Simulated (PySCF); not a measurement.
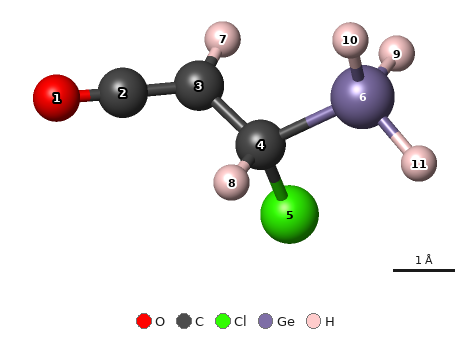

Fig. 1: The starting structure (ball-and-stick view, seen at a tilt; atoms are numbered from 1 in the order of the input). Sticks mark near contacts. Bond lengths as drawn: C–C 1.28 to 1.52 Å, C–Cl 1.83 Å, C–Ge 1.95 Å, C–H 1.08 to 1.09 Å, C–O 1.13 Å and Ge–H 1.48 to 1.50 Å.

C3H5ClGeO: geometry relaxation

System: C3H5ClGeO.
Method: PBE0-D3(BJ)/def2-SVP geometry optimisation, gas phase (PySCF 2.14.0).

**Output**
```
step   0  E = -2728.52556363  max force = 0.062550
step   1  E = -2728.53432551  max force = 0.012664
step   2  E = -2728.53520344  max force = 0.003597
step   3  E = -2728.53529631  max force = 0.001935
step   4  E = -2728.53538511  max force = 0.001828
step   5  E = -2728.53541716  max force = 0.000739
step   6  E = -2728.53542842  max force = 0.000733
step   7  E = -2728.53543518  max force = 0.001272
step   8  E = -2728.53543836  max force = 0.001558
step   9  E = -2728.53544428  max force = 0.000930
step  10  E = -2728.53544340  max force = 0.000594
step  11  E = -2728.53544131  max force = 0.001024
step  12  E = -2728.53544733  max force = 0.000769
step  13  E = -2728.53545161  max force = 0.000319
optimisation converged
```

**Trajectory as extended XYZ (Å, eV, eV/Å), 9 of the 14 frames kept, from step=0 to step=13**
```
11
Properties=species:S:1:pos:R:3:forces:R:3 step=0 energy=-74246.96238
O    -2.9665    1.5720   -0.7953   -3.2165   2.6203  -0.2127
C    -2.1176    0.8342   -0.7208    1.3026  -1.0028  -0.0347
C    -1.1043    0.0490   -0.6447    2.9155  -1.3240   1.1045
C    -0.1611    0.0382    0.5505   -1.4784  -0.1863  -0.5339
Cl   -0.6034   -1.3768    1.6184    0.0009  -0.0972   0.2680
Ge    1.7132   -0.2702    0.1247   -0.2529   0.2854   0.3796
H    -0.9154   -0.6974   -1.3974   -0.2068  -0.3164  -0.5714
H    -0.3488    0.9251    1.1617    0.2446   0.1655   0.1512
H     1.8035   -1.5505   -0.6106   -0.0163  -0.9621  -0.6017
H     2.2580    0.8341   -0.7068    0.3542   0.8212  -0.5985
H     2.4804   -0.3837    1.4048    0.3530  -0.0036   0.6498
11
Properties=species:S:1:pos:R:3:forces:R:3 step=2 energy=-74247.22469
O    -2.8849    0.5032   -0.9780    0.1117  -0.1508  -0.0177
C    -2.0391   -0.2836   -0.8672   -0.0074   0.1849   0.1186
C    -1.0347   -1.1351   -0.7324   -0.1232  -0.1058   0.0025
C    -0.2739   -1.2935    0.5376    0.0426   0.1107  -0.0994
Cl   -0.8622   -2.6978    1.5375   -0.0050  -0.0431   0.0158
Ge    1.6484   -1.5918    0.1788   -0.0067  -0.0440  -0.0027
H    -0.8737   -1.8191   -1.5713    0.0204   0.0035  -0.0137
H    -0.3880   -0.4126    1.1838   -0.0201   0.0116  -0.0172
H     1.7556   -2.8982   -0.6260    0.0051   0.0213  -0.0032
H     2.1814   -0.4127   -0.6568    0.0071   0.0114   0.0111
H     2.4237   -1.7099    1.4995   -0.0245   0.0001   0.0061
11
Properties=species:S:1:pos:R:3:forces:R:3 step=3 energy=-74247.22722
O    -2.8628    0.5212   -0.9299   -0.0770   0.0474   0.0246
C    -2.0315   -0.2802   -0.8422    0.0750  -0.0106  -0.0995
C    -1.0458   -1.1564   -0.7450   -0.0574  -0.0020   0.0614
C    -0.2728   -1.2953    0.5179    0.0336  -0.0040  -0.0668
Cl   -0.8511   -2.6953    1.5305   -0.0129  -0.0713   0.0618
Ge    1.6488   -1.5918    0.1756   -0.0050  -0.0021   0.0124
H    -0.8975   -1.8345   -1.5916    0.0012   0.0208   0.0398
H    -0.3936   -0.4098    1.1565   -0.0063   0.0132  -0.0106
H     1.7727   -2.8961   -0.6224    0.0051  -0.0347  -0.0351
H     2.1862   -0.4129   -0.6517    0.0328   0.0508  -0.0259
H     2.4000   -1.7000    1.5079    0.0110  -0.0077   0.0378
11
Properties=species:S:1:pos:R:3:forces:R:3 step=5 energy=-74247.23051
O    -2.8553    0.5463   -0.9351   -0.0337   0.0328   0.0029
C    -2.0345   -0.2652   -0.8378    0.0380  -0.0281   0.0048
C    -1.0703   -1.1633   -0.7255    0.0199  -0.0082   0.0053
C    -0.2699   -1.3034    0.5190   -0.0167   0.0039   0.0072
Cl   -0.8235   -2.7125    1.5440    0.0068   0.0090  -0.0102
Ge    1.6522   -1.5913    0.1601    0.0022   0.0098   0.0005
H    -0.9340   -1.8454   -1.5696   -0.0122  -0.0092  -0.0040
H    -0.3848   -0.4197    1.1616   -0.0019  -0.0051   0.0020
H     1.7810   -2.8826   -0.6632   -0.0015   0.0069  -0.0061
H     2.1939   -0.3933   -0.6445   -0.0025  -0.0043   0.0067
H     2.3980   -1.7206    1.4965    0.0015  -0.0076  -0.0092
11
Properties=species:S:1:pos:R:3:forces:R:3 step=6 energy=-74247.23081
O    -2.8479    0.5597   -0.9238    0.0146  -0.0027   0.0010
C    -2.0333   -0.2591   -0.8287   -0.0177  -0.0030   0.0179
C    -1.0799   -1.1686   -0.7169    0.0206   0.0064  -0.0207
C    -0.2683   -1.3070    0.5196   -0.0059  -0.0121   0.0377
Cl   -0.8094   -2.7200    1.5477    0.0063   0.0189  -0.0206
Ge    1.6529   -1.5893    0.1499    0.0037   0.0075  -0.0051
H    -0.9564   -1.8557   -1.5589   -0.0082  -0.0093  -0.0022
H    -0.3808   -0.4250    1.1652   -0.0040  -0.0022  -0.0023
H     1.7803   -2.8699   -0.6908   -0.0031   0.0110  -0.0006
H     2.1936   -0.3810   -0.6407   -0.0080  -0.0078   0.0080
H     2.4019   -1.7353    1.4829    0.0015  -0.0066  -0.0131
11
Properties=species:S:1:pos:R:3:forces:R:3 step=8 energy=-74247.23108
O    -2.8258    0.5965   -0.8683    0.0662  -0.0538  -0.0019
C    -2.0316   -0.2444   -0.7839   -0.0801   0.0376   0.0269
C    -1.1035   -1.1805   -0.6827   -0.0011   0.0233  -0.0405
C    -0.2600   -1.3202    0.5319    0.0161  -0.0333   0.0498
Cl   -0.7630   -2.7492    1.5544    0.0004   0.0150  -0.0155
Ge    1.6535   -1.5799    0.1071    0.0007  -0.0026  -0.0133
H    -1.0228   -1.8849   -1.5160    0.0082   0.0034   0.0034
H    -0.3657   -0.4459    1.1888   -0.0022   0.0049  -0.0079
H     1.7598   -2.8154   -0.8014   -0.0019   0.0056   0.0028
H     2.1747   -0.3337   -0.6350   -0.0075   0.0001   0.0017
H     2.4371   -1.7935    1.4104    0.0012  -0.0002  -0.0055
11
Properties=species:S:1:pos:R:3:forces:R:3 step=10 energy=-74247.23122
O    -2.8366    0.5978   -0.7925   -0.0187   0.0054   0.0070
C    -2.0448   -0.2458   -0.7263    0.0126  -0.0065  -0.0061
C    -1.1114   -1.1791   -0.6530   -0.0073  -0.0068   0.0220
C    -0.2474   -1.3327    0.5478   -0.0065   0.0086  -0.0305
Cl   -0.7255   -2.7772    1.5521   -0.0015  -0.0160   0.0138
Ge    1.6543   -1.5703    0.0633   -0.0023  -0.0048   0.0012
H    -1.0481   -1.8809   -1.4898    0.0069   0.0122  -0.0055
H    -0.3468   -0.4663    1.2161    0.0097  -0.0011   0.0034
H     1.7321   -2.7710   -0.8926    0.0032  -0.0027  -0.0050
H     2.1440   -0.2955   -0.6493    0.0034   0.0080  -0.0049
H     2.4827   -1.8300    1.3296    0.0004   0.0038   0.0047
11
Properties=species:S:1:pos:R:3:forces:R:3 step=11 energy=-74247.23116
O    -2.8540    0.5884   -0.7471   -0.0472   0.0278   0.0103
C    -2.0568   -0.2506   -0.6948    0.0446  -0.0239  -0.0177
C    -1.1154   -1.1770   -0.6401   -0.0034  -0.0183   0.0416
C    -0.2400   -1.3384    0.5522   -0.0164   0.0266  -0.0527
Cl   -0.7046   -2.7910    1.5491   -0.0006  -0.0232   0.0189
Ge    1.6560   -1.5648    0.0415   -0.0017  -0.0041   0.0079
H    -1.0549   -1.8704   -1.4839    0.0030   0.0116  -0.0090
H    -0.3350   -0.4766    1.2270    0.0120  -0.0051   0.0081
H     1.7237   -2.7531   -0.9305    0.0042  -0.0031  -0.0066
H     2.1316   -0.2792   -0.6610    0.0051   0.0072  -0.0057
H     2.5021   -1.8384    1.2932    0.0002   0.0045   0.0049
11
Properties=species:S:1:pos:R:3:forces:R:3 step=13 energy=-74247.23144
O    -2.8645    0.5829   -0.7383    0.0030  -0.0082   0.0037
C    -2.0618   -0.2517   -0.6907   -0.0056   0.0047   0.0035
C    -1.1181   -1.1760   -0.6389   -0.0090  -0.0117   0.0110
C    -0.2386   -1.3383    0.5489   -0.0010   0.0124  -0.0164
Cl   -0.6993   -2.7929    1.5486    0.0021  -0.0034   0.0007
Ge    1.6579   -1.5644    0.0390   -0.0008  -0.0007   0.0001
H    -1.0580   -1.8655   -1.4861    0.0060   0.0073  -0.0083
H    -0.3308   -0.4777    1.2257    0.0055  -0.0051   0.0067
H     1.7299   -2.7531   -0.9328    0.0013   0.0018   0.0001
H     2.1354   -0.2786   -0.6636   -0.0009  -0.0010  -0.0002
H     2.5004   -1.8357    1.2937   -0.0006   0.0041  -0.0008
```

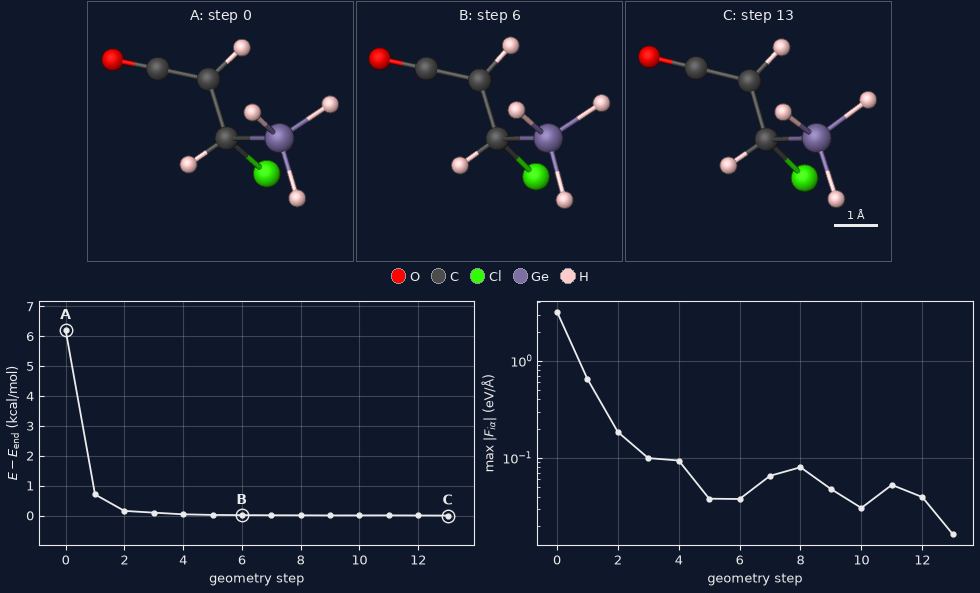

Fig. 2: Frames of the relaxation (ball-and-stick view, seen at a tilt) above the curves, on which the letters mark them (steps are counted from 0).

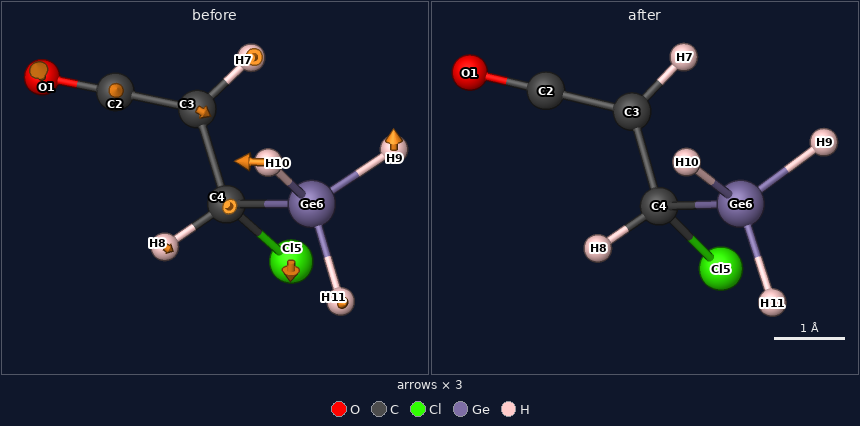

Fig. 3: Before (left) and after (right) the relaxation, at one scale (ball-and-stick view, seen at a tilt). The orange arrows give the displacements, magnified 3 times. Over 13 geometry steps the energy falls by 6.20 kcal/mol. Largest force component: 3.2 eV/Å at the start, 0.016 eV/Å at the end. The largest moves after the best rigid fit, 0.17 Å, are those of O1 and H10. By element the largest moves are H 0.17 Å, O 0.17 Å, Cl 0.12 Å, C 0.10 Å, Ge 0.02 Å. Among the contacts that change: Ge6–H9 1.479 → 1.537 Å, Ge6–H10 1.486 → 1.541 Å, Ge6–H11 1.497 → 1.536 Å, C2–C3 1.284 → 1.322 Å. Among the angles that change: Ge6–C4–H8 114.6° → 109.2°, C4–C3–H7 115.8° → 121.2°, C2–C3–H7 121.4° → 116.7°. (Atoms are counted from 1 in the order of the input.)

This output came from the following input.

**Input**
```
{"job": {"xc": "PBE0", "basis": "def2-SVP", "d3": "d3bj", "grid": 1, "shake": 0.01, "kind": "geom"}, "charge": 0, "multiplicity": 1}
O     -2.966500     1.572030    -0.795340
C     -2.117620     0.834240    -0.720840
C     -1.104270     0.048960    -0.644740
C     -0.161100     0.038250     0.550510
Cl    -0.603390    -1.376830     1.618370
Ge     1.713250    -0.270160     0.124660
H     -0.915450    -0.697390    -1.397440
H     -0.348770     0.925110     1.161700
H      1.803520    -1.550450    -0.610560
H      2.258000     0.834070    -0.706830
H      2.480450    -0.383660     1.404850
```

The first line tells a small driver script what to run in PySCF; the rest is the geometry in Å.

Launched with:
```bash
OMP_NUM_THREADS=1 python <driver script> task.json out
```

**Key numbers**

| quantity | value |
| --- | --- |
| outcome | converged |
| total energy | −2728.535452 hartree |
| dipole moment | 1.45 D |
| point group | C1 |
| hardware | 1 CPU thread, shared host |
| wall time | 2.9 min |
| peak memory | 0.51 GiB |

Hardware: one thread of Arm Neoverse N1. The machine was shared with other jobs.
